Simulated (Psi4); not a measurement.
Run report: TiHSCl3, single-point calculation

- system: TiHSCl3, SMILES [SH][Ti]([Cl])([Cl])[Cl]
- method: HF/def2-SVPD, RHF (Psi4 1.11)

The geometry comes from this level: PBE0-D4/def2-TZVP.

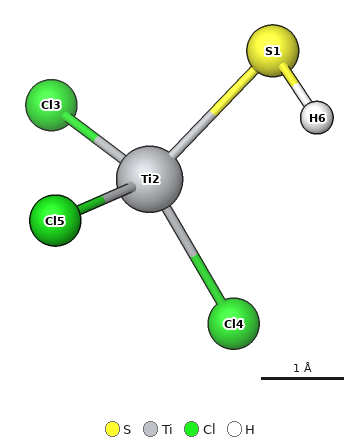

*The structure as given in the input (ball-and-stick view, seen at a tilt; atoms are numbered from 1 in the order of the input). Sticks mark near contacts.*

Bond lengths as drawn: Cl–Ti 2.16 to 2.17 Å, H–S 1.35 Å and S–Ti 2.25 Å.

**Input (cl3hsti.py)**
```python
import psi4

psi4.set_memory(1600000000)
psi4.set_num_threads(1)
psi4.core.set_output_file('output.dat', False)

geom = psi4.geometry("""
S     -0.927500     0.679700     1.423300
Ti     0.383700    -0.272900    -0.142500
Cl     1.935300    -1.269400     0.985400
Cl    -0.800200    -1.662300    -1.320800
Cl     1.173700     1.271500    -1.450400
H     -1.722900     1.189100     0.458700
symmetry c1
""")

psi4.set_options(dict(basis='def2-SVPD', scf_type='df', guess='gwh'))

result = psi4.energy("scf")
print(f'scf energy: {result:.10f} Eh')
```

Launched with:
```bash
python cl3hsti.py
```

**Log**
```
=> Loading Basis Set <=

    Name: DEF2-SVPD
    Role: ORBITAL
    Keyword: BASIS

         ---------------------------------------------------------
                                   SCF
                              RHF Reference
                        1 Threads,   1525 MiB Core
         ---------------------------------------------------------

  ==> Geometry <==

    Molecular point group: c1
    Full point group: C1

    Geometry (in Angstrom), charge = 0, multiplicity = 1:

       Center              X                  Y                   Z               Mass
    ------------   -----------------  -----------------  -----------------  -----------------
         S           -1.292035500537     0.939127006212     1.548744057072    31.972071174400
         TI           0.019164499463    -0.013472993788    -0.017055942928    47.947941980000
         CL           1.570764499463    -1.009972993788     1.110844057072    34.968852682000
         CL          -1.164735500537    -1.402872993788    -1.195355942928    34.968852682000
         CL           0.809164499463     1.530927006212    -1.324955942928    34.968852682000
         H           -2.087435500537     1.448527006212     0.584144057072     1.007825032230

  Running in c1 symmetry.

  Rotational constants: A =      0.03937  B =      0.03798  C =      0.03718 [cm^-1]
  Rotational constants: A =   1180.26466  B =   1138.74768  C =   1114.54762 [MHz]
  Nuclear repulsion =  623.459892126457589

  Charge       = 0
  Multiplicity = 1
  Electrons    = 90
  Nalpha       = 45
  Nbeta        = 45

  ==> Algorithm <==

  SCF Algorithm Type is DF.
  DIIS enabled.
  MOM disabled.
  Fractional occupation disabled.
  Guess Type is GWH.
  Energy threshold   = 1.00e-06
  Density threshold  = 1.00e-06
  Integral threshold = 1.00e-12

  ==> Primary Basis <==

  Basis Set: DEF2-SVPD
    Blend: DEF2-SVPD
    Number of shells: 60
    Number of basis functions: 150
    Number of Cartesian functions: 163
    Spherical Harmonics?: true
    Max angular momentum: 3

   => Loading Basis Set <=

    Name: (DEF2-SVPD AUX)
    Role: JKFIT
    Keyword: DF_BASIS_SCF

  ==> Integral Setup <==

  DFHelper Memory: AOs need 0.141 GiB; user supplied 1.118 GiB.
  SCF_SUBTYPE=INCORE selected. In-core MEM_DF algorithm will be used.
  Using in-core AOs.

  ==> MemDFJK: Density-Fitted J/K Matrices <==

    J tasked:                   Yes
    K tasked:                   Yes
    wK tasked:                   No
    Memory [MiB]:              1144
    Algorithm:                 Core
    Schwarz Cutoff:           1E-12
    Mask sparsity (%):       2.4444
    Fitting Condition:        1E-10

   => Auxiliary Basis Set <=

  Basis Set: (DEF2-SVPD AUX)
    Blend: DEF2-UNIVERSAL-JKFIT
    Number of shells: 216
    Number of basis functions: 794
    Number of Cartesian functions: 1017
    Spherical Harmonics?: true
    Max angular momentum: 6

  Minimum eigenvalue in the overlap matrix is 1.6888950176E-03.
  Reciprocal condition number of the overlap matrix is 2.3806387703E-04.
    Using symmetric orthogonalization.

  ==> Pre-Iterations <==

  SCF Guess: Generalized Wolfsberg-Helmholtz applied to core Hamiltonian.

   -------------------------------------------------------
    Irrep   Nso     Nmo     Nalpha   Nbeta   Ndocc  Nsocc
   -------------------------------------------------------
     A        150     150      45      45      45       0
   -------------------------------------------------------
    Total     150     150      45      45      45       0
   -------------------------------------------------------

  ==> Iterations <==

                           Total Energy        Delta E     RMS |[F,P]|

   @DF-RHF iter   1: -2553.37510638066669   -2.55338e+03   1.58434e-01 ADIIS
   @DF-RHF iter   2: -2564.55333327556900   -1.11782e+01   3.65663e-02 DIIS/ADIIS
   @DF-RHF iter   3: -2554.69479626848261    9.85854e+00   5.82004e-02 DIIS/ADIIS
   @DF-RHF iter   4: -2604.81630886471703   -5.01215e+01   3.78472e-02 DIIS/ADIIS
   @DF-RHF iter   5: -2623.87684912590748   -1.90605e+01   6.89022e-03 DIIS/ADIIS
   @DF-RHF iter   6: -2624.35657748425820   -4.79728e-01   4.09997e-03 DIIS/ADIIS
   @DF-RHF iter   7: -2624.57488409271355   -2.18307e-01   8.30058e-04 DIIS/ADIIS
   @DF-RHF iter   8: -2624.57295614555960    1.92795e-03   9.87950e-04 DIIS/ADIIS
   @DF-RHF iter   9: -2624.58043584013967   -7.47969e-03   6.57943e-04 DIIS/ADIIS
   @DF-RHF iter  10: -2624.58662467720706   -6.18884e-03   9.74504e-05 DIIS
   @DF-RHF iter  11: -2624.58679472814947   -1.70051e-04   2.77511e-05 DIIS
   @DF-RHF iter  12: -2624.58685037564464   -5.56475e-05   1.54224e-05 DIIS
   @DF-RHF iter  13: -2624.58686325360259   -1.28780e-05   4.24363e-06 DIIS
   @DF-RHF iter  14: -2624.58686484145528   -1.58785e-06   1.57505e-06 DIIS
   @DF-RHF iter  15: -2624.58686506190952   -2.20454e-07   7.40197e-07 DIIS
  Energy and wave function converged.

  ==> Post-Iterations <==

    Orbital Energies [Eh]
    ---------------------

    Doubly Occupied:

       1A   -183.591579     2A   -104.827436     3A   -104.821845
       4A   -104.821700     5A    -91.959257     6A    -21.761669
       7A    -18.135819     8A    -18.135221     9A    -18.134724
      10A    -10.589718    11A    -10.584021    12A    -10.583870
      13A     -8.993531    14A     -8.063774    15A     -8.061919
      16A     -8.061822    17A     -8.058118    18A     -8.057967
      19A     -8.056243    20A     -8.056171    21A     -8.056091
      22A     -8.056021    23A     -6.680718    24A     -6.680101
      25A     -6.678318    26A     -3.119865    27A     -2.036840
      28A     -2.034406    29A     -2.031471    30A     -1.109760
      31A     -1.097907    32A     -1.094912    33A     -0.983171
      34A     -0.582479    35A     -0.562114    36A     -0.547794
      37A     -0.547403    38A     -0.520970    39A     -0.520592
      40A     -0.512708    41A     -0.497435    42A     -0.488356
      43A     -0.474514    44A     -0.470549    45A     -0.410665

    Virtual:

      46A     -0.002384    47A      0.003815    48A      0.006306
      49A      0.011691    50A      0.014664    51A      0.039487
      52A      0.077703    53A      0.081796    54A      0.088036
      55A      0.120441    56A      0.126076    57A      0.140760
      58A      0.141532    59A      0.154919    60A      0.161765
      61A      0.176674    62A      0.189807    63A      0.191900
      64A      0.199552    65A      0.203831    66A      0.213529
      67A      0.214404    68A      0.219442    69A      0.223265
      70A      0.228470    71A      0.274897    72A      0.282039
      73A      0.285825    74A      0.294657    75A      0.310692
      76A      0.332765    77A      0.339535    78A      0.348170
      79A      0.352814    80A      0.353262    81A      0.359104
      82A      0.371420    83A      0.385651    84A      0.401739
      85A      0.414085    86A      0.425576    87A      0.442276
      88A      0.446182    89A      0.456538    90A      0.465004
      91A      0.471300    92A      0.481631    93A      0.482970
      94A      0.500214    95A      0.527812    96A      0.582054
      97A      0.594050    98A      0.605726    99A      0.797316
     100A      0.878886   101A      0.888533   102A      0.904731
     103A      0.955598   104A      0.967963   105A      0.980510
     106A      1.031846   107A      1.062987   108A      1.066422
     109A      1.071028   110A      1.079374   111A      1.096401
     112A      1.101659   113A      1.138448   114A      1.172914
     115A      1.185440   116A      1.191793   117A      1.196301
     118A      1.207263   119A      1.207827   120A      1.219245
     121A      1.224688   122A      1.227830   123A      1.231127
     124A      1.231461   125A      1.249056   126A      1.261622
     127A      1.268531   128A      1.295406   129A      1.303867
     130A      1.332251   131A      1.340801   132A      1.356971
     133A      1.378513   134A      1.424693   135A      1.431624
     136A      1.511790   137A      1.610689   138A      1.714385
     139A      1.722792   140A      1.754190   141A      1.791349
     142A      1.794734   143A      1.809855   144A      1.937853
     145A      1.946986   146A      2.031148   147A      2.053592
     148A      2.054150   149A      2.168645   150A      2.521038

    Final Occupation by Irrep:
              A
    DOCC [    45 ]
    NA   [    45 ]
    NB   [    45 ]

  @DF-RHF Final Energy: -2624.58686506190952

   => Energetics <=

    Nuclear Repulsion Energy =            623.4598921264575893
    One-Electron Energy =               -4857.7903819187431509
    Two-Electron Energy =                1609.7436247303755863
    Total Energy =                      -2624.5868650619095206

Computation Completed

Properties will be evaluated at   0.000000,   0.000000,   0.000000 [a0]

Properties computed using the SCF density matrix

 Multipole Moments:

 ------------------------------------------------------------------------------------
     Multipole            Electronic (a.u.)      Nuclear  (a.u.)        Total (a.u.)
 ------------------------------------------------------------------------------------

 L = 1.  Multiply by 2.5417464519 to convert [e a0] to [Debye]
 Dipole X            :          2.8372461           -3.1749195           -0.3376734
 Dipole Y            :         -2.0061811            2.2403281            0.2341469
 Dipole Z            :         -1.9112320            1.9423836            0.0311516
 Magnitude           :                                                    0.4120904

 ------------------------------------------------------------------------------------

	total time  =          3 seconds =       0.05 minutes
```

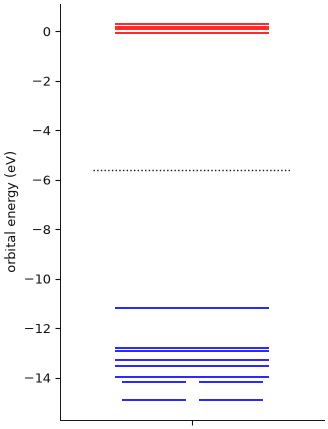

*Orbital energies near the frontier; the dotted line parts filled from empty levels, and levels within 0.02 eV of each other stand side by side.*

Highest filled −11.17 eV, lowest empty −0.06 eV, 11.11 eV apart.

**Summary**

- outcome: converged
- total energy: −2624.586865 hartree
- basis functions: 150
- HOMO: −11.17 eV
- LUMO: −0.06 eV
- dipole moment: 1.05 D
- hardware: 1 thread of Intel Xeon (Sapphire Rapids), 16 GiB of memory available, shared host
- wall time: 4.2 s
- peak memory: 0.37 GiB
